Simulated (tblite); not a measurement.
## C₃H₈N₂OSi: geometry relaxation

- system: C₃H₈N₂OSi
- method: GFN2-xTB geometry optimisation, gas phase (tblite 0.8.0)

It belongs to a series of runs on one base structure; here: H on Si replaced by NHCOCH3.

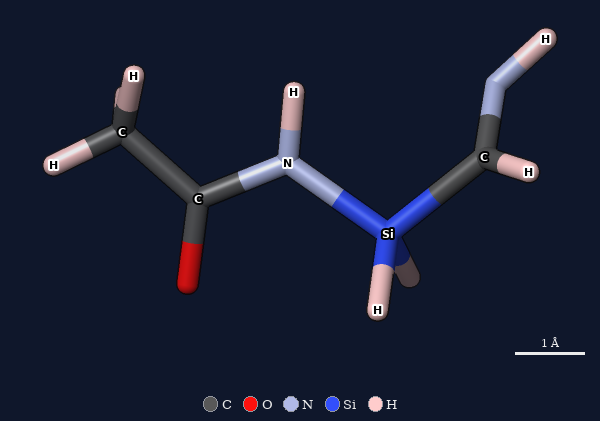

*The input geometry (stick view, seen at a tilt).*

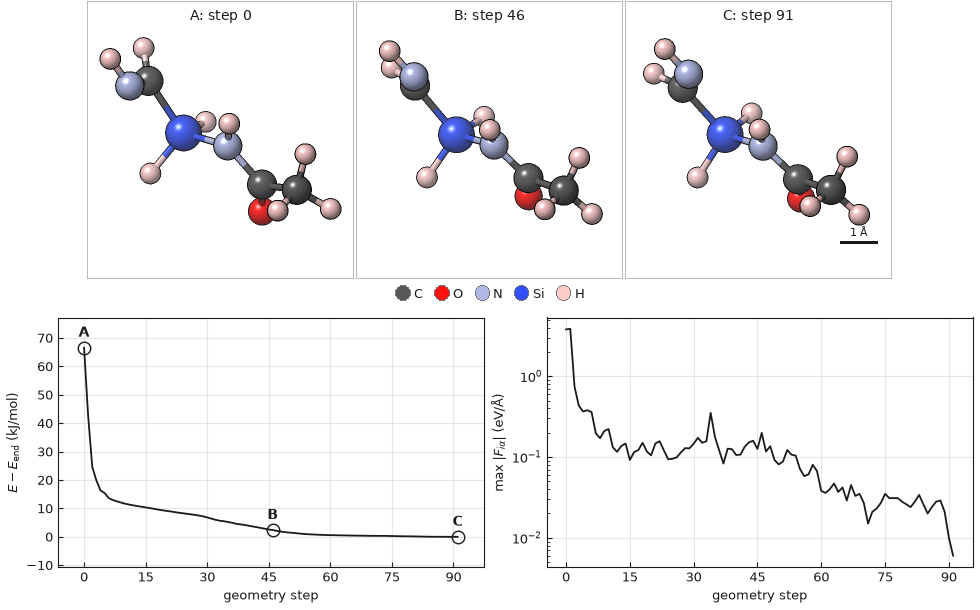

*Frames of the relaxation (ball-and-stick view, seen at an oblique angle) above the curves, on which the letters mark them (steps are counted from 0).*

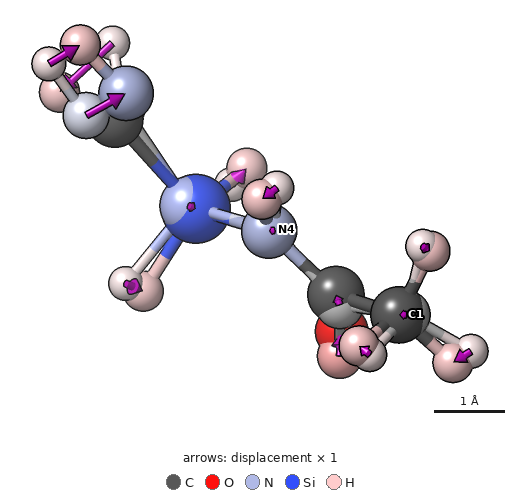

*Start (faint) and end (solid) with the displacements as pink arrows, at true length (ball-and-stick view, seen at an oblique angle). The two geometries are laid on each other by the best rigid fit.*

Over 91 geometry steps the energy falls by 66.6 kJ/mol. Largest force component: 3.8 eV/Å at the start, 0.006 eV/Å at the end. The largest move after the best rigid fit is that of H14, 1.05 Å. By element the largest moves are H 1.05 Å, N 0.66 Å, O 0.37 Å, C 0.22 Å, Si 0.13 Å. Among the contacts that change: C2–N4 1.443 → 1.351 Å, Si5–C6 1.848 → 1.901 Å, C2–O3 1.267 → 1.214 Å, N4–H11 1.055 → 1.009 Å. Among the angles that change: H12–Si5–H13 106.1° → 113.2°, C2–N4–Si5 122.3° → 116.2°, N4–Si5–C6 106.3° → 101.1°. (Atoms are counted from 1 in the order of the input.)

These pictures come from the run below.

### Input
```
{"job": {"kind": "relax", "xc": "GFN2-xTB", "basis": "xTB"}, "charge": 0, "multiplicity": 1}
C     -2.758600     0.111500     0.208700
C     -1.565200    -0.652900    -0.196700
O     -1.617900    -1.800700    -0.730500
N     -0.298500    -0.020000     0.081000
Si     1.259200    -0.797000    -0.305000
C      2.574000     0.387900     0.226700
N      2.482900     1.587800    -0.258800
H     -2.944900     0.833500    -0.612400
H     -2.560500     0.749400     1.113400
H     -3.652000    -0.547000     0.368000
H     -0.291100     0.926200     0.547300
H      1.417800    -1.069600    -1.738600
H      1.414800    -2.106000     0.384100
H      3.380600     0.096900     0.903000
H      3.155200     2.307800    -0.012400
```

The first line tells a small driver script what to run in tblite; the rest is the geometry in Å.

Run as:
```bash
OMP_NUM_THREADS=1 python <driver script> task.json out
```

### The program's output
```
step      E/eV     max force
  0    -601.58581    4.191
  1    -601.83624    4.445
  2    -602.02101    0.941
  3    -602.07001    0.647
  4    -602.10631    0.458
  5    -602.11585    0.398
  6    -602.13431    0.393
  7    -602.14145    0.218
  8    -602.14635    0.193
  9    -602.15072    0.242
 10    -602.15487    0.269
 11    -602.15811    0.183
 12    -602.16089    0.119
 13    -602.16350    0.158
 14    -602.16596    0.160
 15    -602.16825    0.125
 16    -602.17070    0.129
 17    -602.17341    0.160
 18    -602.17614    0.174
 19    -602.17860    0.136
 20    -602.18080    0.123
 21    -602.18293    0.152
 22    -602.18524    0.162
 23    -602.18755    0.131
 24    -602.18961    0.115
 25    -602.19153    0.114
 26    -602.19353    0.130
 27    -602.19570    0.139
 28    -602.19816    0.158
 29    -602.20110    0.173
 30    -602.20477    0.154
 31    -602.20914    0.182
 32    -602.21346    0.157
 33    -602.21670    0.169
 34    -602.21865    0.362
 35    -602.22122    0.261
 36    -602.22428    0.136
 37    -602.22794    0.103
 38    -602.23000    0.157
 39    -602.23222    0.162
 40    -602.23480    0.110
 41    -602.23768    0.146
 42    -602.24028    0.160
 43    -602.24316    0.182
 44    -602.24619    0.196
 45    -602.24902    0.142
 46    -602.25102    0.277
 47    -602.25389    0.147
 48    -602.25670    0.150
 49    -602.25876    0.107
 50    -602.26022    0.091
 51    -602.26142    0.094
 52    -602.26293    0.122
 53    -602.26447    0.114
 54    -602.26566    0.116
 55    -602.26658    0.100
 56    -602.26729    0.063
 57    -602.26804    0.062
 58    -602.26854    0.082
 59    -602.26909    0.072
 60    -602.26952    0.054
 61    -602.26989    0.045
 62    -602.27016    0.047
 63    -602.27043    0.054
 64    -602.27073    0.043
 65    -602.27103    0.044
 66    -602.27127    0.031
 67    -602.27144    0.048
 68    -602.27163    0.036
 69    -602.27185    0.037
 70    -602.27204    0.028
 71    -602.27212    0.017
 72    -602.27218    0.027
 73    -602.27227    0.028
 74    -602.27246    0.034
 75    -602.27278    0.042
 76    -602.27320    0.042
 77    -602.27353    0.034
 78    -602.27374    0.034
 79    -602.27389    0.032
 80    -602.27409    0.028
 81    -602.27435    0.031
 82    -602.27465    0.032
 83    -602.27499    0.036
 84    -602.27525    0.027
 85    -602.27540    0.027
 86    -602.27548    0.031
 87    -602.27553    0.032
 88    -602.27560    0.031
 89    -602.27566    0.022
 90    -602.27569    0.010
 91    -602.27570    0.007
```

### Trajectory as extended XYZ (Å, eV, eV/Å), 7 of the 92 frames kept, from step=0 to step=91
```
15
Properties=species:S:1:pos:R:3:forces:R:3 step=0 energy=-601.58581
C    -2.7586    0.1115    0.2087   -0.7620   1.0710   0.5060
C    -1.5652   -0.6529   -0.1967    2.4030  -2.7070  -0.8130
O    -1.6179   -1.8007   -0.7305    0.5760   3.8000   1.6710
N    -0.2985   -0.0200    0.0810   -1.2520  -0.4820  -0.1420
Si    1.2592   -0.7970   -0.3050   -1.5080  -1.0640  -0.3400
C     2.5740    0.3879    0.2267    0.5600   3.3030  -0.5010
N     2.4829    1.5878   -0.2588   -0.4030  -2.1630   0.6550
H    -2.9449    0.8335   -0.6124   -0.2380  -0.4230   0.3390
H    -2.5605    0.7494    1.1134   -0.2430  -0.7740  -0.6770
H    -3.6520   -0.5470    0.3680    0.9090   0.6610  -0.2250
H    -0.2911    0.9262    0.5473   -0.2750  -1.4760  -0.8150
H     1.4178   -1.0696   -1.7386   -0.1150   0.1700   0.0420
H     1.4148   -2.1060    0.3841   -0.0990   0.4060   0.0460
H     3.3806    0.0969    0.9030    0.1080  -0.0480   0.0260
H     3.1552    2.3078   -0.0124    0.3410  -0.2720   0.2280
15
Properties=species:S:1:pos:R:3:forces:R:3 step=15 energy=-602.16825
C    -2.7129    0.1391    0.1976    0.0710  -0.0150   0.0010
C    -1.4805   -0.6500   -0.1714    0.0750   0.0330  -0.0380
O    -1.5042   -1.7462   -0.6846    0.0290  -0.0870  -0.0030
N    -0.2939   -0.0524    0.1014    0.0200   0.0600   0.0030
Si    1.1992   -0.8488   -0.3239   -0.0290   0.0360   0.0190
C     2.5073    0.4296    0.2063    0.0610   0.0360   0.0010
N     2.4217    1.6091   -0.2214   -0.0460   0.0350  -0.0270
H    -2.9418    0.8349   -0.6084   -0.0360  -0.0540  -0.0150
H    -2.5366    0.7124    1.1032   -0.0790  -0.0170   0.0630
H    -3.5460   -0.5461    0.3313   -0.0220   0.0900  -0.0150
H    -0.3010    0.8855    0.4684   -0.0220   0.0700   0.0090
H     1.3086   -1.0314   -1.7646   -0.0380  -0.0670  -0.0570
H     1.3509   -2.0663    0.4691   -0.0110  -0.0200   0.0030
H     3.3430    0.0974    0.8350    0.0820  -0.0920   0.0190
H     3.1819    2.2412    0.0400   -0.0540  -0.0080   0.0360
15
Properties=species:S:1:pos:R:3:forces:R:3 step=30 energy=-602.20477
C    -2.6961    0.1205    0.1827   -0.0550  -0.0040  -0.0160
C    -1.4190   -0.6018   -0.1343    0.1150   0.0640   0.0680
O    -1.3525   -1.7357   -0.5654   -0.0500  -0.0520  -0.0210
N    -0.2706    0.0700    0.0821    0.1200  -0.0070  -0.0140
Si    1.1604   -0.8410   -0.3354    0.0480  -0.0750   0.0280
C     2.5296    0.3888    0.1590    0.0230   0.0120  -0.0570
N     2.3453    1.6061   -0.1030    0.0370  -0.0440   0.1240
H    -2.9065    0.8249   -0.6167   -0.0440   0.0600  -0.0810
H    -2.6130    0.6746    1.1136    0.0070  -0.0340   0.0380
H    -3.5028   -0.5994    0.2408   -0.1460  -0.0230   0.0290
H    -0.2749    1.0250    0.4045   -0.0140  -0.0160  -0.0370
H     1.1763   -1.1449   -1.7631    0.0490   0.0610   0.0280
H     1.2690   -2.0326    0.5012   -0.0030  -0.0070   0.0480
H     3.4494    0.0172    0.6433   -0.1080  -0.0100  -0.1100
H     3.1011    2.2362    0.1688    0.0220   0.0740  -0.0260
15
Properties=species:S:1:pos:R:3:forces:R:3 step=46 energy=-602.25102
C    -2.7217    0.1092    0.1528    0.0450   0.0490  -0.0140
C    -1.4106   -0.5877   -0.0967    0.0120  -0.0020  -0.0460
O    -1.3067   -1.7546   -0.4276   -0.0740  -0.0670   0.0070
N    -0.2727    0.1186    0.0497   -0.0050   0.0190  -0.0290
Si    1.1500   -0.8407   -0.2745   -0.1200  -0.1380  -0.0700
C     2.5524    0.3751    0.0831   -0.0170   0.1260  -0.0640
N     2.2811    1.6014    0.1892    0.1990  -0.1900   0.0330
H    -2.8847    0.8563   -0.6210    0.0000   0.0150  -0.0440
H    -2.6962    0.6189    1.1128   -0.0200  -0.0250   0.0400
H    -3.5390   -0.6077    0.1301    0.0670   0.0140   0.0200
H    -0.2668    1.1042    0.2582   -0.0300  -0.0080   0.0530
H     1.2150   -1.1940   -1.6923   -0.0130  -0.0490   0.0350
H     1.2336   -1.9662    0.6472    0.0160  -0.0270   0.0210
H     3.5753   -0.0344    0.1329   -0.0890   0.1320   0.0120
H     3.0864    2.2098    0.3341    0.0300   0.1520   0.0450
15
Properties=species:S:1:pos:R:3:forces:R:3 step=61 energy=-602.26989
C    -2.7195    0.1241    0.1389   -0.0040   0.0130   0.0050
C    -1.4298   -0.6146   -0.1081   -0.0090   0.0190  -0.0130
O    -1.3599   -1.7914   -0.4052   -0.0060   0.0310   0.0070
N    -0.2851    0.0914    0.0086    0.0010  -0.0060   0.0140
Si    1.1595   -0.8429   -0.2693    0.0100  -0.0150  -0.0210
C     2.5557    0.4128    0.0262   -0.0040  -0.0090   0.0190
N     2.3016    1.6135    0.3036    0.0060  -0.0280  -0.0200
H    -2.8569    0.8888   -0.6236    0.0160  -0.0080  -0.0080
H    -2.6887    0.6111    1.1114   -0.0080  -0.0130   0.0030
H    -3.5537   -0.5709    0.1022    0.0070   0.0060   0.0060
H    -0.2940    1.0681    0.2561    0.0010   0.0080  -0.0050
H     1.2124   -1.3059   -1.6539    0.0140   0.0030  -0.0060
H     1.2581   -1.9219    0.7084    0.0360  -0.0130   0.0240
H     3.5826    0.0259   -0.0586   -0.0220   0.0090  -0.0150
H     3.1134    2.2200    0.4412   -0.0360   0.0030   0.0120
15
Properties=species:S:1:pos:R:3:forces:R:3 step=76 energy=-602.27320
C    -2.7118    0.1442    0.1327    0.0100  -0.0080  -0.0020
C    -1.4314   -0.6144   -0.1081   -0.0100  -0.0240   0.0140
O    -1.3824   -1.7951   -0.3924    0.0080   0.0100  -0.0030
N    -0.2745    0.0733    0.0043   -0.0040  -0.0040   0.0250
Si    1.1690   -0.8679   -0.2607   -0.0120  -0.0300  -0.0030
C     2.5447    0.4137    0.0039   -0.0020  -0.0070   0.0220
N     2.2601    1.5895    0.3479   -0.0160   0.0310  -0.0050
H    -2.8288    0.9176   -0.6242    0.0140   0.0070   0.0140
H    -2.6850    0.6149    1.1132    0.0030   0.0170  -0.0080
H    -3.5564   -0.5375    0.0810    0.0160   0.0040  -0.0060
H    -0.2681    1.0516    0.2493    0.0010  -0.0100  -0.0050
H     1.2201   -1.3478   -1.6390    0.0030  -0.0190  -0.0110
H     1.3099   -1.9268    0.7389   -0.0210   0.0230  -0.0280
H     3.5780    0.0713   -0.1472    0.0120  -0.0110  -0.0090
H     3.0522    2.2214    0.4784   -0.0030   0.0210   0.0060
15
Properties=species:S:1:pos:R:3:forces:R:3 step=91 energy=-602.27570
C    -2.6890    0.1676    0.1364    0.0000   0.0010  -0.0010
C    -1.4322   -0.6297   -0.1044    0.0000  -0.0010  -0.0010
O    -1.4147   -1.8052   -0.4092   -0.0020  -0.0020   0.0060
N    -0.2612    0.0311    0.0272    0.0000  -0.0010  -0.0040
Si    1.1830   -0.8966   -0.2663    0.0000   0.0020  -0.0020
C     2.5273    0.4190    0.0092    0.0010  -0.0020   0.0020
N     2.1987    1.5913    0.3270    0.0000   0.0000   0.0010
H    -2.7754    0.9449   -0.6205   -0.0010   0.0040   0.0010
H    -2.6499    0.6403    1.1154    0.0010  -0.0020   0.0010
H    -3.5550   -0.4855    0.0802    0.0000   0.0000  -0.0010
H    -0.2412    1.0086    0.2755    0.0010  -0.0020   0.0000
H     1.2368   -1.3692   -1.6477    0.0010   0.0010  -0.0040
H     1.3300   -1.9690    0.7154    0.0030   0.0060   0.0000
H     3.5733    0.1069   -0.1216   -0.0030  -0.0030   0.0020
H     2.9652    2.2535    0.4615   -0.0020   0.0000  -0.0010
```

### Results in brief

| quantity | value |
| --- | --- |
| outcome | converged |
| total energy | −602.2757 eV |
| hardware | 1 CPU thread, shared host |
| wall time | 1.2 s |
| peak memory | 0.18 GiB |

Hardware used: one thread of Intel Xeon at 2.7 GHz. The machine was shared with other jobs.
